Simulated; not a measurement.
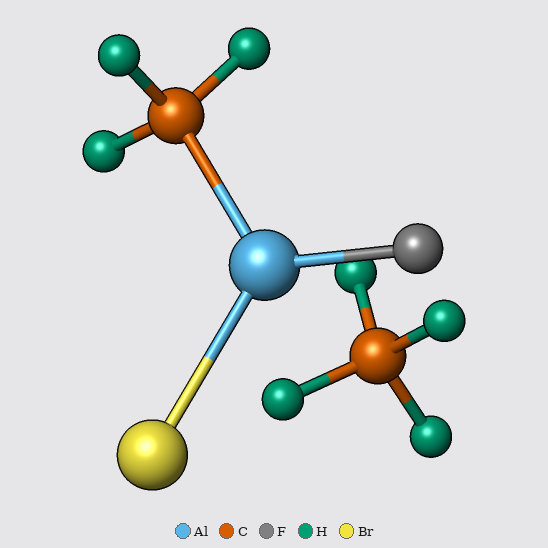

Sticks follow a distance rule. Harmonic vibrations computed with RKS PBE0-D4/def2-TZVP at a stationary point of the same level.

Question: Minimum or transition state?

Answer: A minimum: no imaginary frequency, and the lowest mode lies at 54 cm⁻¹.

Question: List the wavenumbers.

Answer: 30 modes: 54, 84, 86, 94, 106, 117, 143, 187, 200, 232, 376, 651, 674, 709, 856, 1225, 1292, 1339, 1351, 1440, 1441, 1551, 1566, 3015, 3048, 3121, 3127, 3144, 3147, 3185 cm⁻¹.

Time and hardware: the PBE0-D4/def2-TZVP vibrational analysis behind this (12 atoms in its input) took 2.5 min of wall time on 8 threads of Arm Neoverse V1. The host was shared with other jobs. The program was a development build.
